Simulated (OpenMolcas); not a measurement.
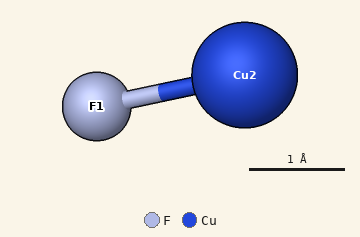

**Figure 1.** The input geometry (ball-and-stick view, seen at a tilt; atoms are numbered from 1 in the order of the input). Sticks mark near contacts. Bond lengths as drawn: Cu–F 1.76 Å.

# CuF: excited-state calculation (part 1 of 2)

The run: excited-state calculation of CuF, SMILES [F][Cu]. Method and program: CASSCF/ANO-RCC-VDZP, DKH2 (OpenMolcas 26.06).

The geometry comes from this level: PBE0-D4/def2-TZVP.

**Input file**
```
&gateway
coord=struct.xyz
basis=ANO-RCC-VDZP
group=NoSym
&seward
&rasscf
fileorb=$CurrDir/step2.RasOrb
spin=1
nactel=10 0 0
inactive=14
ras2=9
ciroot=3 3 1
orblisting=Few
orbappear=Compact
&rassi
nrofjobiphs=1 all
```

**File struct.xyz**
```
2

F      0.751010    -0.268940     0.377080
Cu    -0.751010     0.268940    -0.377080
```

Run on 1 thread of Arm Neoverse V2, 24 GiB of memory available, shared host.

Run as:
```bash
export MOLCAS_MEM=1860
pymolcas step10.input > step10.log
```

**Log**
```
--- Start Module: gateway ---

                                              &GATEWAY

                       available to each process: 1.9 GB of memory, 1 thread

++    Symmetry information:
      ---------------------

                    Character Table for C1

                             E
                    a        1  x, y, xy, Rz, z, xz, Ry, yz, Rx, I
--

++    Basis set information:
      ----------------------

      Basis set label: F.ANO-RCC...3S2P1D.

      Electronic valence basis set:
      ------------------
      Associated Effective Charge   9.000000 au
      Associated Actual Charge      9.000000 au
      Nuclear Model: Point charge

      Shell  nPrim  nBasis  Cartesian Spherical Contaminant
         s      14       3        X
         p       9       2        X
         d       4       1                 X

      Basis set label: CU.ANO-RCC...5S4P2D1F.

      Electronic valence basis set:
      ------------------
      Associated Effective Charge  29.000000 au
      Associated Actual Charge     29.000000 au
      Nuclear Model: Point charge

      Shell  nPrim  nBasis  Cartesian Spherical Contaminant
         s      21       5        X
         p      15       4        X
         d      10       2                 X
         f       6       1                 X
--

++    Molecular structure info:
      -------------------------

                    ************************************************
                    **** Cartesian Coordinates / bohr, angstrom ****
                    ************************************************

     Center  Label                x              y              z                     x              y              z
        1      F1               1.419203      -0.508223       0.712578              0.751010      -0.268940       0.377080
        2      CU2             -1.419203       0.508223      -0.712578             -0.751010       0.268940      -0.377080
--

            Nuclear Potential Energy             78.26594492 au

--- Stop Module: gateway /rc=_RC_ALL_IS_WELL_ ---

--- Start Module: seward ---

                                              &SEWARD

                       available to each process: 1.9 GB of memory, 1 thread

               SEWARD will generate:
                  Multipole Moment integrals up to order  2
                  Kinetic Energy integrals
                  Nuclear Attraction integrals (point charge)
                  One-Electron Hamiltonian integrals
                  Velocity integrals
                  Relativistic Douglas-Kroll-Hess integrals:
                    - Parametrization         : EXP
                    - DKH order of Hamiltonian: 2
                    - DKH order of Properties : 0
                         - multipole moment operators
                         - electric potential operators
                         - contact operators
                  Orbital angular momentum around ( -0.7610   0.2725  -0.3821 )
                  Velocity quadrupole around ( -0.7610   0.2725  -0.3821 )
                  Atomic mean-field integrals
                  Two-Electron Repulsion integrals

                   Integrals are discarded if absolute value <: 1.00E-14
                   Integral cutoff threshold is set to       <: 1.00E-16

            Nuclear Potential Energy             78.26594492 au

      Basis set specifications :
      Symmetry species         a
      Basis functions           48

--- Stop Module: seward /rc=_RC_ALL_IS_WELL_ ---
--- Module seward spent 2 seconds ---

--- Start Module: rasscf ---

                                              &RASSCF

                       available to each process: 1.9 GB of memory, 1 thread

      Header of the ONEINT file:
      --------------------------

      OrdInt status: non-squared

      Cartesian coordinates in angstrom:
      -----------------------------------------------------
      No.  Label        X            Y            Z
      -----------------------------------------------------
       1   F1         0.75101000  -0.26894000   0.37708000
       2   CU2       -0.75101000   0.26894000  -0.37708000
      -----------------------------------------------------
      Nuclear repulsion energy =   78.26594492

++    Wave function specifications:
      -----------------------------

      Number of closed shell electrons          28
      Number of electrons in active shells      10
      Max number of holes in RAS1 space          0
      Max nr of electrons in RAS3 space          0
      Number of inactive orbitals               14
      Number of active orbitals                  9
      Number of secondary orbitals              25
      Spin quantum number                      0.0
      State symmetry                             1
--

++    Orbital specifications:
      -----------------------

      Symmetry species                           1
                                                 a
      Frozen orbitals                            0
      Inactive orbitals                         14
      Active orbitals                            9
      RAS1 orbitals                              0
      RAS2 orbitals                              9
      RAS3 orbitals                              0
      Secondary orbitals                        25
      Deleted orbitals                           0
      Number of basis functions                 48
--

++    CI expansion specifications:
      ----------------------------

      Number of CSFs                          5292
      Number of spin combinations             8001
      Number of determinants                 15876
      Number of root(s) required                 3
      Root chosen for geometry opt.              3
      CI roots used                              1     2     3
      weights                                0.333 0.333 0.333
      highest root included in the CI            3
      max. size of the explicit Hamiltonian    200
--

++    Optimization specifications:
      ----------------------------

      RASSCF algorithm: Conventional
      Maximum number of macro iterations       200
      Maximum number of SX iterations          100
      Threshold for RASSCF energy            1.000E-08
      Threshold for max MO rotation          1.000E-01
      Threshold for max BLB element          1.000E-04
      Level shift parameter                  5.000E-01
      Make Quasi-Newton update
--

      The MO-coefficients are taken from the file:
      step2.RasOrb
      Title: RASSCF average (pseudo-natural) orbitals

      Total molecular charge    0.00

      ************************************************************************************************************************
      *                                            Wave function control section                                             *
      ************************************************************************************************************************

                                         RASSCF iterations: Energy and convergence statistics
                                         ----------------------------------------------------

          iter iter root      energy       change     param      element    value   shift minimum  type update hh:mm:ss
 Nr of preliminary CI iterations:   5
      Total energies have been shifted. Add                -1000.00 au
        1   1    5    0  -752.74700517    0.00E+00  -1.48E-04   11  30 1  1.93E-04*  0.19   0.00    SX    NO    0:00:00
        2   1    5    0  -752.74700523   -6.12E-08*  9.10E-05   19  27 1 -4.32E-05   0.19   0.00    SX    NO    0:00:00
        3   2    4    0  -752.74700796   -2.73E-06*  8.06E-05   19  30 1  3.13E-05   0.19   0.00    SX    NO    0:00:00
        4   6    5    0  -752.74701006   -2.10E-06* -6.97E-05   11  20 1  1.19E-04*  0.19   0.00    SX    NO    0:00:00
        5   3    5    0  -752.74701009   -2.72E-08* -1.27E-04   11  30 1 -1.07E-04*  0.19   1.29    QN   YES    0:00:00
        6   3    4    0  -752.74701009   -8.21E-09   3.61E-05   11  20 1 -6.76E-05   0.19   0.67    QN   YES    0:00:00
      Convergence after  6 iterations
        7   2    4    0  -752.74701010   -4.48E-09   3.61E-05   11  30 1 -3.28E-05   0.19   0.67    QN   YES    0:00:00

      ************************************************************************************************************************
                                                      Wave function printout:
                       occupation of active orbitals, and spin coupling of open shells (u,d: Spin up or down)
      ************************************************************************************************************************

      Note: transformation to natural orbitals
      has been made, which may change the order of the CSFs.

      printout of CI-coefficients larger than  0.05 for root  1
      energy=   -1752.776668
      conf/sym  111111111     Coeff  Weight
             1  222220000  -0.61135 0.37375
            16  222u2d000  -0.76425 0.58408

      printout of CI-coefficients larger than  0.05 for root  2
      energy=   -1752.745435
      conf/sym  111111111     Coeff  Weight
            56  22u22d000   0.97922 0.95887
            93  22u20d002   0.05770 0.00333
          1997  20u22d200  -0.06256 0.00391
          2075  udu22dud0   0.05436 0.00295
          2158  02u22d020  -0.06064 0.00368

      printout of CI-coefficients larger than  0.05 for root  3
      energy=   -1752.718928
      conf/sym  111111111     Coeff  Weight
             1  222220000  -0.76334 0.58269
            16  222u2d000   0.61191 0.37444
           529  202220200   0.05147 0.00265

      Natural orbitals and occupation numbers for root  1
      sym 1:   1.975588   1.975315   1.998731   1.774165   1.968350   0.236953   0.024540   0.025192   0.021167

      Natural orbitals and occupation numbers for root  2
      sym 1:   1.972843   1.975421   1.002487   1.999531   1.972628   1.002493   0.024447   0.024591   0.025559

      Natural orbitals and occupation numbers for root  3
      sym 1:   1.975067   1.974592   1.998831   1.895768   1.977367   0.101563   0.025315   0.025756   0.025741

      ************************************************************************************************************************
      *                                                    Final results                                                     *
      ************************************************************************************************************************

++    Final optimization conditions:
      ------------------------------

      Average CI energy                           -1752.74701010
      RASSCF energy for state  3                  -1752.71892799
      Super-CI energy                                -0.00000001
      RASSCF energy change                            0.00000000
      Max change in MO coefficients              -2.970E-05
      Max non-diagonal density matrix element     3.614E-05
      Maximum BLB matrix element                 -3.280E-05
      (orbital pair  11,  30 in symmetry   1)
      Norm of electronic gradient            4.482E-01
--

      Final state energy(ies):
      ------------------------

::    RASSCF root number  1 Total energy:  -1752.77666752
::    RASSCF root number  2 Total energy:  -1752.74543479
::    RASSCF root number  3 Total energy:  -1752.71892799

++    Molecular orbitals:
      -------------------

      Pseudonatural active orbitals and approximate occupation numbers

      MOLECULAR ORBITALS FOR SYMMETRY SPECIES 1: a

      INDEX  ENERGY  OCCUPATION COEFFICIENTS ...
          1 -332.6571    2.0000
                15 CU2    1s     ( 1.0000)
          2  -41.8727    2.0000
                16 CU2    2s     ( 1.0000)
          3  -36.0217    2.0000
                20 CU2    2px    ( 0.8512)  24 CU2    2py    (-0.3047)  28 CU2    2pz    ( 0.4274)
          4  -36.0171    2.0000
                20 CU2    2px    (-0.5080)  24 CU2    2py    (-0.2733)  28 CU2    2pz    ( 0.8168)
          5  -36.0099    2.0000
                20 CU2    2px    ( 0.1321)  24 CU2    2py    ( 0.9124)  28 CU2    2pz    ( 0.3874)
          6  -26.2611    2.0000
                 1 F1     1s     ( 1.0000)
          7   -5.3787    2.0000
                17 CU2    3s     ( 0.9994)
          8   -3.5817    2.0000
                21 CU2    3px    ( 0.8506)  25 CU2    3py    (-0.3046)  29 CU2    3pz    ( 0.4271)
          9   -3.5783    2.0000
                21 CU2    3px    (-0.5080)  25 CU2    3py    (-0.2733)  29 CU2    3pz    ( 0.8168)
         10   -3.5732    2.0000
                21 CU2    3px    ( 0.1321)  25 CU2    3py    ( 0.9124)  29 CU2    3pz    ( 0.3874)
         11   -1.4356    2.0000
                 2 F1     2s     ( 0.9857)   4 F1     2px    ( 0.1592)
         12   -0.7029    2.0000
                32 CU2    3d2-   (-0.7378)  34 CU2    3d1-   (-0.2724)  36 CU2    3d0    (-0.2874)  38 CU2    3d1+   (-0.3869)
                40 CU2    3d2+   (-0.3912)
         13   -0.6861    2.0000
                32 CU2    3d2-   ( 0.4996)  34 CU2    3d1-   (-0.6393)  36 CU2    3d0    (-0.5481)  40 CU2    3d2+   (-0.1822)

         14   -0.6861    2.0000
                34 CU2    3d1-   (-0.5767)  36 CU2    3d0    ( 0.4479)  38 CU2    3d1+   (-0.4663)  40 CU2    3d2+   ( 0.4990)

         15   -0.5833    1.9754
                 4 F1     2px    ( 0.4855)   6 F1     2py    ( 0.2612)   8 F1     2pz    (-0.7806)  36 CU2    3d0    (-0.1012)

         16   -0.5649    1.9750
                 4 F1     2px    ( 0.1301)   6 F1     2py    ( 0.8980)   8 F1     2pz    ( 0.3814)
         17   -0.5406    1.6655
                 4 F1     2px    ( 0.1195)   8 F1     2pz    (-0.1921)  34 CU2    3d1-   (-0.3621)  36 CU2    3d0    ( 0.5987)
                38 CU2    3d1+   ( 0.4734)  40 CU2    3d2+   (-0.5106)
         18   -0.5174    1.6647
                 4 F1     2px    ( 0.2018)   8 F1     2pz    ( 0.1013)  18 CU2    4s     (-0.1031)  32 CU2    3d2-   (-0.4373)
                34 CU2    3d1-   (-0.2196)  36 CU2    3d0    (-0.2200)  38 CU2    3d1+   ( 0.6133)  40 CU2    3d2+   ( 0.5325)

         19   -0.6836    1.9721
                 4 F1     2px    ( 0.7496)   6 F1     2py    (-0.2684)   8 F1     2pz    ( 0.3764)  18 CU2    4s     (-0.1408)
                32 CU2    3d2-   ( 0.1011)  38 CU2    3d1+   (-0.1417)  40 CU2    3d2+   (-0.1232)
         20   -0.0972    0.6715
                 2 F1     2s     (-0.1029)   4 F1     2px    ( 0.1926)  18 CU2    4s     ( 0.9187)  22 CU2    4px    (-0.3325)
                26 CU2    4py    ( 0.1191)  30 CU2    4pz    (-0.1669)
         21    0.6887    0.0248
                 5 F1     3px    ( 0.1279)   7 F1     3py    ( 0.8843)   9 F1     3pz    ( 0.3755)
         22    0.6967    0.0254
                 5 F1     3px    ( 0.4826)   7 F1     3py    ( 0.2596)   9 F1     3pz    (-0.7759)
         23    0.7047    0.0255
                 2 F1     2s     (-0.2062)   4 F1     2px    ( 0.1806)   5 F1     3px    (-0.7035)   7 F1     3py    ( 0.2517)
                 9 F1     3pz    (-0.3533)  17 CU2    3s     (-0.1633)  18 CU2    4s     (-0.1134)  22 CU2    4px    ( 0.4499)
                26 CU2    4py    (-0.1611)  30 CU2    4pz    ( 0.2259)
--

      Von Neumann Entropy (Root   1) =  0.80353

      Mulliken population analysis for root number:  1
      -----------------------------------------------

++    Molecular charges:
      ------------------

      Mulliken charges per centre and basis function type
      ---------------------------------------------------

                F1      CU2
      1s       2.0000  2.0000
      2s       1.9705  2.0000
      2px      1.7996  2.0000
      2pz      1.8980  2.0000
      2py      1.9139  2.0000
      3s       0.0006  1.9997
      3px      0.0350  1.9997
      3pz      0.0301  1.9999
      3py      0.0298  2.0000
      4s       0.0000  0.7569
      3d2+     0.0010  1.7982
      3d1+     0.0011  1.7322
      3d0      0.0006  1.9658
      3d1-     0.0003  1.9656
      3d2-     0.0009  1.8642
      4px      0.0000  0.0931
      4pz      0.0000  0.0454
      4py      0.0000  0.0388
      5s       0.0000  0.0351
      4d2+     0.0000  0.0048
      4d1+     0.0000  0.0050
      4d0      0.0000  0.0038
      4d1-     0.0000  0.0020
      4d2-     0.0000  0.0045
      5px      0.0000  0.0006
      5pz      0.0000  0.0007
      5py      0.0000  0.0008
      4f3+     0.0000  0.0003
      4f2+     0.0000  0.0003
      4f1+     0.0000  0.0003
      4f0      0.0000  0.0001
      4f1-     0.0000  0.0000
      4f2-     0.0000  0.0003
      4f3-     0.0000  0.0003
      Total    9.6816 28.3184

      N-E     -0.6816  0.6816

      Total electronic charge=   38.000000

      Total            charge=   -0.000000
--

      Expectation values of various properties for root number:  1
      -----------------------------------------------------------

++    Molecular properties:
      ---------------------
```

Time and hardware: the OpenMolcas run behind this (2 atoms in its input) needed 7.2 s of wall time on one thread of Arm Neoverse V2. The machine was shared with other jobs.
